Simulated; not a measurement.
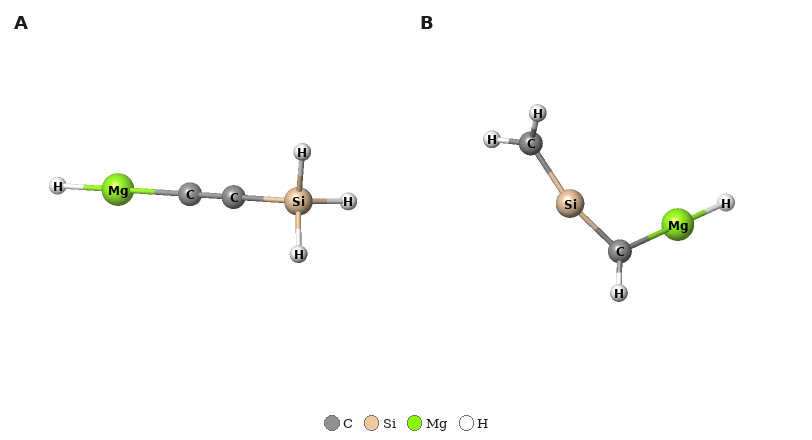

2 stationary structures of one formula. Geometries: PBE0-D4/def2-TZVP. Electronic energies: RHF-CCSD(T) (frozen core)/def2-TZVPP, without zero-point energy. No frequency run is at hand to confirm each as a minimum. Each is one conformer, not always the lowest.

Which structure is the most stable?

Answer. A is lowest; B lies 40.2 kcal/mol above it (Cs).

Time and hardware: of two timed runs behind this (CCSD(T)/def2-TZVPP), the shorter took 67 s of wall time and the longer 75 s, on 2 threads of Arm Neoverse V1 or Intel Xeon Platinum 8175M. Shared hosts; development build.
